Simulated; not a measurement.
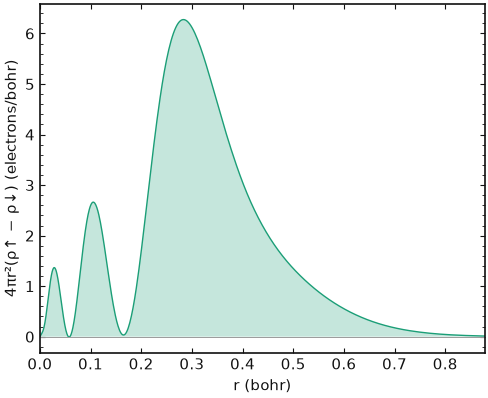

The Am⁶⁰⁺ ion in the configuration [Ar] 3d10 4s2 4p4.75 5s0.25 (4p: 3 up, 1.75 down, 5s: 0.25 up, 0 down). All numbers are computed, not measured: scalar-relativistic Kohn-Sham, AM05, spin-polarised, spherical densities, finite nucleus (the in-house radial solver).

The plot shows the radial spin density.

Question: Read the plot.

Answer: The curve integrates to 1.5 unpaired electrons, held by 4p (+1.25) and 5s (+0.25). Its largest value, 6.28 electrons/bohr, lies near r = 0.28 bohr. Regions of the opposite sign are negligible.

The run behind this needed 0.24 s on one thread (processor not recorded).
